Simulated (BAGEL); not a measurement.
# A workflow on C3H3BN2 (SMILES CB(C#N)C#N)

We compute the energy (HF/cc-pVDZ), then a single-point energy (NEVPT2(2,2)/cc-pVDZ), then a single-point energy (CASPT2(2,2)/cc-pVDZ) of C3H3BN2. 

The calculation is run with BAGEL 1.2.2.

### 1 Starting point

C3H3BN2 has 9 atoms, charge 0, and is taken as a singlet. As SMILES, `CB(C#N)C#N`. The B2–C5 distance was set to 2.452 Å, away from the relaxed value. At this shape a bond of the SMILES string is far longer than usual.

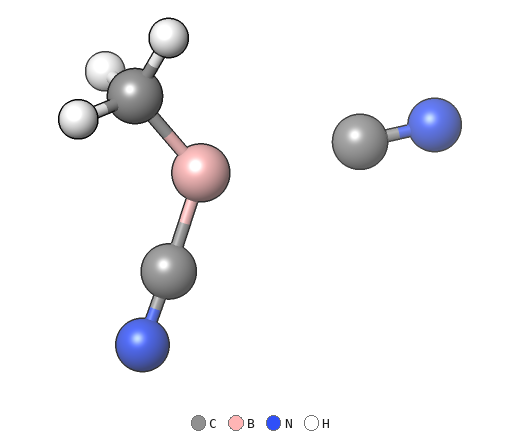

The structure, seen from a chosen angle (carbon grey, boron pink, nitrogen blue, hydrogen white).

### 2 A single-point energy at HF/cc-pVDZ (density fitting with svp-jkfit) (run 1)

File job.json:

```json
{ "bagel" : [

{
  "title" : "molecule",
  "basis" : "cc-pvdz.json",
  "df_basis" : "svp-jkfit",
  "angstrom" : true,
  "geometry" : [
    { "atom" : "C", "xyz" : [      -0.310420,      -1.491637,       1.078500 ] },
    { "atom" : "B", "xyz" : [       0.245080,      -0.752337,      -0.157700 ] },
    { "atom" : "C", "xyz" : [       0.911580,      -1.509737,      -1.310800 ] },
    { "atom" : "N", "xyz" : [       1.410980,      -2.109237,      -2.159000 ] },
    { "atom" : "C", "xyz" : [       0.022200,       1.676300,      -0.406500 ] },
    { "atom" : "N", "xyz" : [      -0.094800,       2.819700,      -0.490600 ] },
    { "atom" : "H", "xyz" : [      -1.350320,      -1.754437,       0.823500 ] },
    { "atom" : "H", "xyz" : [       0.200280,      -2.432037,       1.287400 ] },
    { "atom" : "H", "xyz" : [      -0.361120,      -0.867937,       1.971300 ] }
  ]
},

{
  "title" : "hf"
},

{
  "title" : "print",
  "file" : "orbitals.molden",
  "orbitals" : true
}

]}
```

The basis set cc-pVDZ is read from a file made from the Basis Set Exchange's data (not shown).

Launch:

```bash
$ BAGEL_NUM_THREADS=1 BAGEL job.json > job.out
```

What it wrote:

```text
* using 1 threads per process

  ===============================================================
  ===============================================================

  *** Geometry ***

  { "atom" : "C", "xyz" : [     -0.586609,     -2.818785,      2.038070 ] },
  { "atom" : "B", "xyz" : [      0.463134,     -1.421711,     -0.298010 ] },
  { "atom" : "C", "xyz" : [      1.722637,     -2.852989,     -2.477053 ] },
  { "atom" : "N", "xyz" : [      2.666366,     -3.985880,     -4.079919 ] },
  { "atom" : "C", "xyz" : [      0.041952,      3.167748,     -0.768174 ] },
  { "atom" : "N", "xyz" : [     -0.179146,      5.328461,     -0.927100 ] },
  { "atom" : "H", "xyz" : [     -2.551735,     -3.315405,      1.556189 ] },
  { "atom" : "H", "xyz" : [      0.378474,     -4.595884,      2.432833 ] },
  { "atom" : "H", "xyz" : [     -0.682418,     -1.640163,      3.725217 ] },

  Number of auxiliary basis functions:      508

  Since a DF basis is specified, we compute 2- and 3-index integrals:
    o Being stored without compression. Storage requirement is 0.040 GB

  Number of basis functions:       99
  Number of electrons      :       40

    * METHOD: MOLECULE                             0.45

  *** RHF ***

  === Nuclear Repulsion ===
   145.0359468787

      * DIIS with orbital gradients will be used.

  === RHF iteration (cc-pvdz.json) ===
      0       -248.49027840          0.01924323           0.12
      1       -248.58617525          0.01942869           0.11
      2       -248.82952698          0.00239077           0.12
      3       -248.83673009          0.00082042           0.11
      4       -248.83760712          0.00021660           0.11
      5       -248.83768395          0.00008337           0.11
      6       -248.83769759          0.00005051           0.11
      7       -248.83770216          0.00003253           0.11
      8       -248.83770401          0.00001739           0.11
      9       -248.83770487          0.00000509           0.14
     10       -248.83770492          0.00000188           0.12
     11       -248.83770493          0.00000069           0.11
     12       -248.83770493          0.00000048           0.12
     13       -248.83770493          0.00000021           0.11
     14       -248.83770493          0.00000013           0.11
     15       -248.83770493          0.00000006           0.12
     16       -248.83770493          0.00000003           0.10
     17       -248.83770493          0.00000002           0.10
     18       -248.83770493          0.00000001           0.11
    * SCF iteration converged.

    * Permanent dipole moment:
           (    0.334869,     2.470068,    -1.268986) a.u.

    * METHOD: HF                                   2.47

    * METHOD: PRINT                                0.06

  ===============================================================
```

Wall time 3.9 s (1 thread of AMD EPYC 7R43 (Zen 3), shared host); peak memory 0.14 GiB.

### 3 A single-point energy at NEVPT2(2,2)/cc-pVDZ (density fitting with svp-jkfit) (run 2)

File input.json:

```json
{ "bagel" : [

{
  "title" : "molecule",
  "basis" : "cc-pvdz.json",
  "df_basis" : "svp-jkfit",
  "angstrom" : "true",
  "geometry" : [
    { "atom" : "C", "xyz" : [   -0.310420,   -1.491637,    1.078500 ] },
    { "atom" : "B", "xyz" : [    0.245080,   -0.752337,   -0.157700 ] },
    { "atom" : "C", "xyz" : [    0.911580,   -1.509737,   -1.310800 ] },
    { "atom" : "N", "xyz" : [    1.410980,   -2.109237,   -2.159000 ] },
    { "atom" : "C", "xyz" : [    0.022200,    1.676300,   -0.406500 ] },
    { "atom" : "N", "xyz" : [   -0.094800,    2.819700,   -0.490600 ] },
    { "atom" : "H", "xyz" : [   -1.350320,   -1.754437,    0.823500 ] },
    { "atom" : "H", "xyz" : [    0.200280,   -2.432037,    1.287400 ] },
    { "atom" : "H", "xyz" : [   -0.361120,   -0.867937,    1.971300 ] }
  ]
},
{ "title" : "hf" },
{ "title" : "casscf", "nstate" : 1, "nact" : 2, "nclosed" : 19, "active" : [18, 22], "maxiter" : 200, "natocc" : "true" },
{ "title" : "nevpt2", "nstate" : 1, "nact" : 2, "nclosed" : 19, "active" : [18, 22], "maxiter" : 200, "natocc" : "true", "ncore" : 6 },
{ "title" : "print", "file" : "orbitals.molden", "orbitals" : "true" }

]}
```

The basis set cc-pVDZ is read from a file made from the Basis Set Exchange's data (not shown).

Launch:

```bash
$ BAGEL_NUM_THREADS=1 BAGEL input.json > input.out
```

What it wrote:

```text
* using 1 threads per process

  ===============================================================
  ===============================================================

  *** Geometry ***

  { "atom" : "C", "xyz" : [     -0.586609,     -2.818785,      2.038070 ] },
  { "atom" : "B", "xyz" : [      0.463134,     -1.421711,     -0.298010 ] },
  { "atom" : "C", "xyz" : [      1.722637,     -2.852989,     -2.477053 ] },
  { "atom" : "N", "xyz" : [      2.666366,     -3.985880,     -4.079919 ] },
  { "atom" : "C", "xyz" : [      0.041952,      3.167748,     -0.768174 ] },
  { "atom" : "N", "xyz" : [     -0.179146,      5.328461,     -0.927100 ] },
  { "atom" : "H", "xyz" : [     -2.551735,     -3.315405,      1.556189 ] },
  { "atom" : "H", "xyz" : [      0.378474,     -4.595884,      2.432833 ] },
  { "atom" : "H", "xyz" : [     -0.682418,     -1.640163,      3.725217 ] },

  Number of auxiliary basis functions:      508

  Since a DF basis is specified, we compute 2- and 3-index integrals:
    o Being stored without compression. Storage requirement is 0.040 GB

  Number of basis functions:       99
  Number of electrons      :       40

    * METHOD: MOLECULE                             0.58

  *** RHF ***

  === Nuclear Repulsion ===
   145.0359468787

      * DIIS with orbital gradients will be used.

  === RHF iteration (cc-pvdz.json) ===
      0       -248.49027840          0.01924323           0.11
      1       -248.58617525          0.01942869           0.11
      2       -248.82952698          0.00239077           0.10
      3       -248.83673009          0.00082042           0.10
      4       -248.83760712          0.00021660           0.10
      5       -248.83768395          0.00008337           0.11
      6       -248.83769759          0.00005051           0.11
      7       -248.83770216          0.00003253           0.14
      8       -248.83770401          0.00001739           0.11
      9       -248.83770487          0.00000509           0.11
     10       -248.83770492          0.00000188           0.10
     11       -248.83770493          0.00000069           0.11
     12       -248.83770493          0.00000048           0.11
     13       -248.83770493          0.00000021           0.11
     14       -248.83770493          0.00000013           0.11
     15       -248.83770493          0.00000006           0.10
     16       -248.83770493          0.00000003           0.11
     17       -248.83770493          0.00000002           0.11
     18       -248.83770493          0.00000001           0.11
    * SCF iteration converged.

    * Permanent dipole moment:
           (    0.334869,     2.470068,    -1.268986) a.u.

    * METHOD: HF                                   2.44

  ---------------------------
      CASSCF calculation
  ---------------------------

    ==== Active orbitals : =====
         Orbital 18
         Orbital 22
    ============================

    * nstate   :      1
    * nclosed  :     19
    * nact     :      2
    * nvirt    :     78
  === CASSCF iteration (cc-pvdz.json) ===

    * Using the second-order algorithm

      0  0      -248.84269724     1.00e-03      0.03

      1  0      -248.86021122     1.43e-03      0.65

      2  0      -248.86507935     7.98e-04      0.67

      3  0      -248.86552444     4.17e-04      0.75

      4  0      -248.86558742     1.78e-04      0.72

      5  0      -248.86559751     7.20e-05      0.74

      6  0      -248.86559912     2.88e-05      0.76

      7  0      -248.86559937     1.15e-05      0.74

      8  0      -248.86559941     4.57e-06      0.72

      9  0      -248.86559942     1.82e-06      0.75

     10  0      -248.86559942     7.24e-07      0.74

     11  0      -248.86559942     2.88e-07      0.76

     12  0      -248.86559942     1.15e-07      0.67

     13  0      -248.86559942     4.56e-08      0.63

     14  0      -248.86559942     1.81e-08      0.59

     15  0      -248.86559942     7.22e-09      0.53

    * Second-order optimization converged. *

     guess   0:   closed 1.                   open ..

  === FCI iteration ===

      0  0      -248.83467451     7.54e-02      0.00
      1  0      -248.86400511     1.36e-02      0.00
      2  0 *    -248.86559942     3.54e-16      0.00

     * ci vector, state   0, <S^2> = 0.0000
       2.     0.9792213621
       .2    -0.2027942897

    * METHOD: CASSCF                              10.68

    * freezing 6 orbitals

  === DF-NEVPT2 calculation ===

    * 3-index integral transformation done
    * assembly done

      NEVPT2 correlation energy:   -0.7419543184      0.44

          (+0)     -0.6626056076
          (+0)'    -0.0206408540
          (+1)     -0.0165955366
          (+1)'    -0.0000000000
          (+2)     -0.0003443224
          (-1)     -0.0361072203
          (-1)'     0.0000000000
          (-2)     -0.0056607775

      NEVPT2 total energy:       -249.6075537391

    * METHOD: NEVPT2                               0.71

    * METHOD: PRINT                                0.06

  ===============================================================
```

It took 15 s on 1 thread of AMD EPYC 7R43 (Zen 3), shared host; peak memory 0.14 GiB.

### 4 A single-point energy at CASPT2(2,2)/cc-pVDZ (density fitting with svp-jkfit) (run 3)

File input.json:

```json
{ "bagel" : [

{
  "title" : "molecule",
  "basis" : "cc-pvdz.json",
  "df_basis" : "svp-jkfit",
  "angstrom" : true,
  "geometry" : [
    { "atom" : "C", "xyz" : [      -0.310420,      -1.491637,       1.078500 ] },
    { "atom" : "B", "xyz" : [       0.245080,      -0.752337,      -0.157700 ] },
    { "atom" : "C", "xyz" : [       0.911580,      -1.509737,      -1.310800 ] },
    { "atom" : "N", "xyz" : [       1.410980,      -2.109237,      -2.159000 ] },
    { "atom" : "C", "xyz" : [       0.022200,       1.676300,      -0.406500 ] },
    { "atom" : "N", "xyz" : [      -0.094800,       2.819700,      -0.490600 ] },
    { "atom" : "H", "xyz" : [      -1.350320,      -1.754437,       0.823500 ] },
    { "atom" : "H", "xyz" : [       0.200280,      -2.432037,       1.287400 ] },
    { "atom" : "H", "xyz" : [      -0.361120,      -0.867937,       1.971300 ] }
  ]
},

{ "title" : "hf" },

{ "title" : "casscf", "nstate" : 1, "nact" : 2, "nclosed" : 19, "active" : [18, 22], "maxiter" : 200, "natocc" : true },

{ "title" : "print", "file" : "orbitals.molden", "orbitals" : true },

{ "title" : "smith", "method" : "caspt2", "ms" : true, "xms" : true, "sssr" : true, "shift" : 0.2, "shift_imag" : true, "ncore" : 6 }

]}
```

The basis set cc-pVDZ is read from a file made from the Basis Set Exchange's data (not shown).

Launch:

```bash
$ BAGEL_NUM_THREADS=1 BAGEL input.json > input.out
```

What it wrote:

```text
* using 1 threads per process

  ===============================================================
  ===============================================================

  *** Geometry ***

  { "atom" : "C", "xyz" : [     -0.586609,     -2.818785,      2.038070 ] },
  { "atom" : "B", "xyz" : [      0.463134,     -1.421711,     -0.298010 ] },
  { "atom" : "C", "xyz" : [      1.722637,     -2.852989,     -2.477053 ] },
  { "atom" : "N", "xyz" : [      2.666366,     -3.985880,     -4.079919 ] },
  { "atom" : "C", "xyz" : [      0.041952,      3.167748,     -0.768174 ] },
  { "atom" : "N", "xyz" : [     -0.179146,      5.328461,     -0.927100 ] },
  { "atom" : "H", "xyz" : [     -2.551735,     -3.315405,      1.556189 ] },
  { "atom" : "H", "xyz" : [      0.378474,     -4.595884,      2.432833 ] },
  { "atom" : "H", "xyz" : [     -0.682418,     -1.640163,      3.725217 ] },

  Number of auxiliary basis functions:      508

  Since a DF basis is specified, we compute 2- and 3-index integrals:
    o Being stored without compression. Storage requirement is 0.040 GB

  Number of basis functions:       99
  Number of electrons      :       40

    * METHOD: MOLECULE                             0.52

  *** RHF ***

  === Nuclear Repulsion ===
   145.0359468787

      * DIIS with orbital gradients will be used.

  === RHF iteration (cc-pvdz.json) ===
      0       -248.49027840          0.01924323           0.13
      1       -248.58617525          0.01942869           0.11
      2       -248.82952698          0.00239077           0.11
      3       -248.83673009          0.00082042           0.12
      4       -248.83760712          0.00021660           0.12
      5       -248.83768395          0.00008337           0.11
      6       -248.83769759          0.00005051           0.11
      7       -248.83770216          0.00003253           0.10
      8       -248.83770401          0.00001739           0.11
      9       -248.83770487          0.00000509           0.12
     10       -248.83770492          0.00000188           0.11
     11       -248.83770493          0.00000069           0.11
     12       -248.83770493          0.00000048           0.12
     13       -248.83770493          0.00000021           0.11
     14       -248.83770493          0.00000013           0.12
     15       -248.83770493          0.00000006           0.12
     16       -248.83770493          0.00000003           0.12
     17       -248.83770493          0.00000002           0.11
     18       -248.83770493          0.00000001           0.11
    * SCF iteration converged.

    * Permanent dipole moment:
           (    0.334869,     2.470068,    -1.268986) a.u.

    * METHOD: HF                                   2.50

  ---------------------------
      CASSCF calculation
  ---------------------------

    ==== Active orbitals : =====
         Orbital 18
         Orbital 22
    ============================

    * nstate   :      1
    * nclosed  :     19
    * nact     :      2
    * nvirt    :     78
  === CASSCF iteration (cc-pvdz.json) ===

    * Using the second-order algorithm

      0  0      -248.84269724     1.00e-03      0.03

      1  0      -248.86021122     1.43e-03      0.59

      2  0      -248.86507935     7.98e-04      0.63

      3  0      -248.86552444     4.17e-04      0.68

      4  0      -248.86558742     1.78e-04      0.69

      5  0      -248.86559751     7.20e-05      0.72

      6  0      -248.86559912     2.88e-05      0.70

      7  0      -248.86559937     1.15e-05      0.72

      8  0      -248.86559941     4.57e-06      0.73

      9  0      -248.86559942     1.82e-06      0.67

     10  0      -248.86559942     7.24e-07      0.67

     11  0      -248.86559942     2.88e-07      0.65

     12  0      -248.86559942     1.15e-07      0.57

     13  0      -248.86559942     4.56e-08      0.56

     14  0      -248.86559942     1.81e-08      0.55

     15  0      -248.86559942     7.22e-09      0.50

    * Second-order optimization converged. *

     guess   0:   closed 1.                   open ..

  === FCI iteration ===

      0  0      -248.83467451     7.54e-02      0.00
      1  0      -248.86400511     1.36e-02      0.00
      2  0 *    -248.86559942     3.54e-16      0.00

     * ci vector, state   0, <S^2> = 0.0000
       2.     0.9792213621
       .2    -0.2027942897

    * METHOD: CASSCF                               9.91

    * METHOD: PRINT                                0.07

  === SMITH program ===

    * freezing 6 orbitals

    * Approximate memory requirement for SMITH calulation per MPI process:
      o Storage requirement for T-amplitude, lambda, and residual is 0.04 GB
      o Storage requirement for MO integrals is 0.01 GB
    * Calculating and saving rdm4f

    * Zeroth order energy : state  0       -0.9548846610

    * CASPT2 iteration is performed using orthogonal basis

      -------------------------------------------  CASPT2 iteration  ---------------------------------------------------
       #      aibj      arbs      arbi      airj      risj      airs      arst      rist         Etot      error   time
      ------------------------------------------------------------------------------------------------------------------

       0  -0.66003  -0.00698  -0.03693  -0.01871  -0.00054  -0.01799  -0.00000  -0.00000   -0.7411780  0.0011713   0.32
       1  -0.66032  -0.00701  -0.03707  -0.01904  -0.00058  -0.01835  -0.00000  -0.00000   -0.7423726  0.0001779   0.28
       2  -0.66034  -0.00701  -0.03708  -0.01904  -0.00058  -0.01835  -0.00000  -0.00000   -0.7424059  0.0000298   0.25
       3  -0.66034  -0.00701  -0.03708  -0.01904  -0.00058  -0.01835  -0.00000   0.00000   -0.7424066  0.0000063   0.24
       4  -0.66034  -0.00701  -0.03708  -0.01904  -0.00058  -0.01835  -0.00000  -0.00000   -0.7424066  0.0000012   0.25
       5  -0.66034  -0.00701  -0.03708  -0.01904  -0.00058  -0.01835  -0.00000  -0.00000   -0.7424066  0.0000002   0.25

      ------------------------------------------------------------------------------------------------------------------

    * CASPT2 energy : state  0     -249.6133765201
        w/o shift correction       -249.6080060424
        reference weight              0.7761157420

    * METHOD: SMITH                                2.18

  ===============================================================
```

Wall time 16 s (1 thread of AMD EPYC 7R43 (Zen 3), shared host); peak memory 0.31 GiB.

### 5 Outcome

| quantity | value |
| --- | --- |
| run 1, HF/cc-pVDZ: total energy | -248.83770 Eh |
| run 1, HF/cc-pVDZ: dipole moment | 7.11 D |
| run 1, HF/cc-pVDZ: HOMO energy | -11.93 eV |
| run 1, HF/cc-pVDZ: LUMO energy | -0.53 eV |
| run 1, HF/cc-pVDZ: HOMO–LUMO gap | 11.41 eV |
| run 2, NEVPT2(2,2)/cc-pVDZ: total energy | -249.60755 Eh |
| run 3, CASPT2(2,2)/cc-pVDZ: total energy | -249.61338 Eh |
